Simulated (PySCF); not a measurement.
C4H9ClSi2

Input file:

```
{"job": {"kind": "nmr", "xc": "PBE0", "basis": "pcSseg-1"}, "charge": 0, "multiplicity": 1}
Cl     3.333116     1.985423    -0.658471
Si     2.495392     0.145212    -0.515200
Si     0.522690     0.293870     0.688159
C     -0.872940     1.256264    -0.207490
C     -1.948827     0.233826    -0.416827
C     -1.759170    -0.998501     0.018726
C     -0.473013    -1.340668     0.707637
H      3.515466    -0.700196     0.109979
H      2.360878    -0.329967    -1.895670
H      0.669028     0.798873     2.068996
H     -1.265565     2.091873     0.374562
H     -0.566487     1.675726    -1.168397
H     -2.855460     0.538968    -0.919832
H     -2.500399    -1.775916    -0.100934
H      0.018874    -2.164916     0.187446
H     -0.681181    -1.700927     1.715906
```

Command:

```sh
OMP_NUM_THREADS=1 python probes_run.py task.json out
```

Geometry: GFN2-xTB.

These are results of PBE0/pcSseg-1, SCF density, gas phase, non-relativistic (PySCF 2.14.0), not measurements.

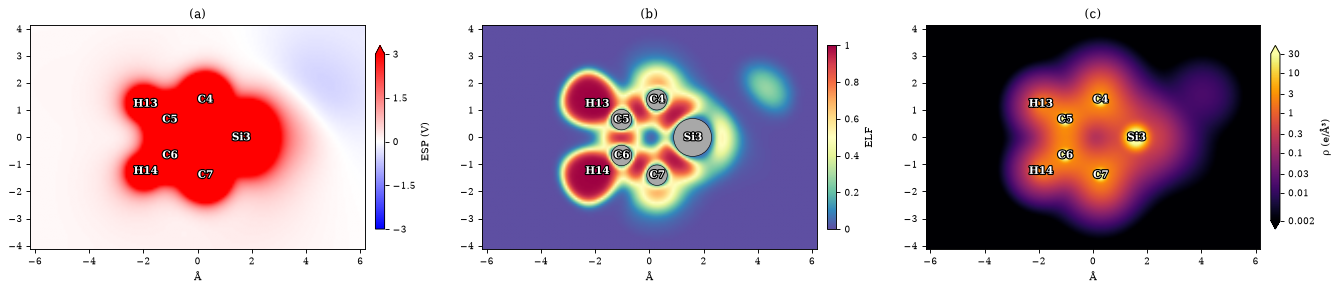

Figure 1. (a) molecular electrostatic potential; (b) ELF; (c) electron density on the plane of atoms C4, C5 and H13. Grey discs cover the atomic cores in the ELF map.

### Interpret the plot.

The section cuts through Si, C and H sites.
C–C (1.32 Å): the density is about 2.4 e/Å³ at the midpoint; the ELF peaks at about 0.90 between the atoms (a short, multiple covalent bond).
C–Si (1.91 Å): the density is about 0.89 e/Å³ at the midpoint; the ELF peaks at about 0.95 between the atoms: a shared electron pair.
C–H (1.08 Å): ρ at the midpoint is about 2 e/Å³; the ELF climbs to about 1 towards the hydrogen, as it does in any bond to H: an ordinary covalent bond to hydrogen.
C–C (1.50 Å): the density is about 1.7 e/Å³ at the midpoint; the ELF peaks at about 0.95 between the atoms: a shared electron pair.
In this plane, outside the dense part of the molecule, the potential is most negative (−0.5 V) near Cl1, which lies off the plane.

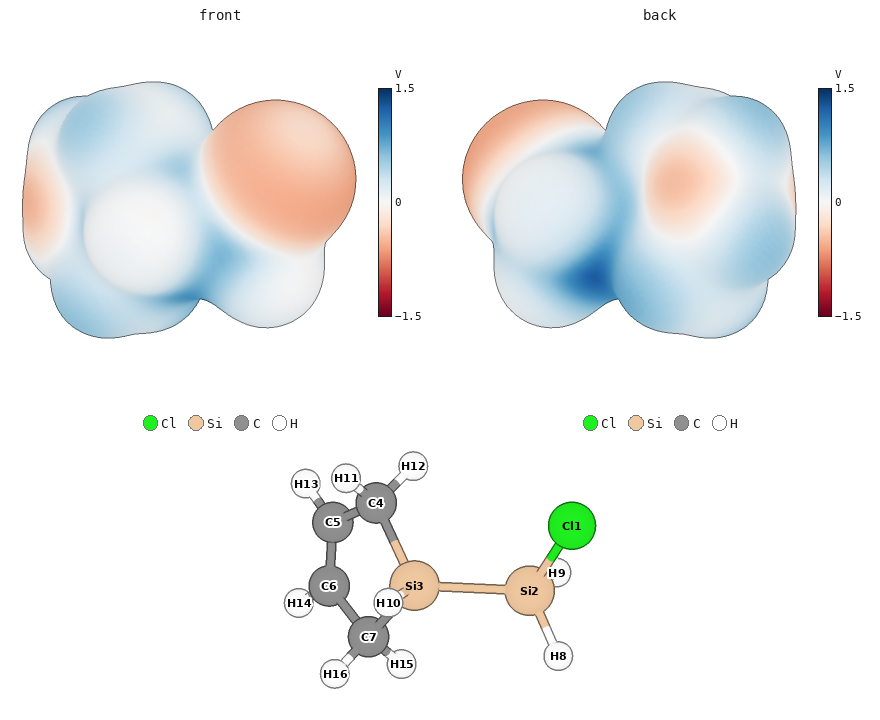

Figure 2. The electrostatic potential painted on the density surface at 0.001 e/bohr³, seen from the front and from behind; red is negative and blue positive. The bare structure is drawn below in the same view.

### Describe the electrostatic potential map.

The most negative region (about −0.6 V) lies over Cl1, the most positive (about +1.1 V) over Si2.

Run time: the PBE0/pcSseg-1 NMR shielding run behind this (16 atoms in its input) took 65 s (wall time) on one thread of Arm Neoverse N1, with a peak memory of 0.76 GiB. The host was shared with other jobs, which can slow a run.
